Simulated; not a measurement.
# Atoms in Zn₄Se₃S

Zn₄Se₃S in the cubic space group P4̄3m, with a = 5.499 Å. The picture shows the structure after relaxing cell and atoms with LDA.

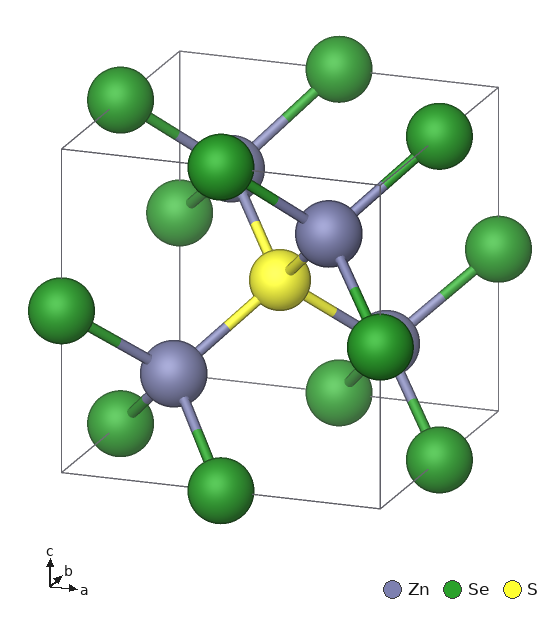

Thin lines mark the conventional cell.

Around each Zn lie three Se and one S, at the corners of a tetrahedron, 2.32–2.40 Å away. Each Se is bound to four Zn. Each S is bound to four Zn. Taken together, the bonds run through the whole crystal in three dimensions.

With 1 formula unit in a cell of 166.3 Å³ the density is 5.30 g/cm³. This arrangement was built for the calculation; it isn't taken from a measured crystal.

Measured cost: 13 s on 4 threads of Arm Neoverse V2, shared host (cell relaxation, LDA, Zn4Se3S, 8 atoms, k-mesh 6×6×6, cutoff 420 eV).
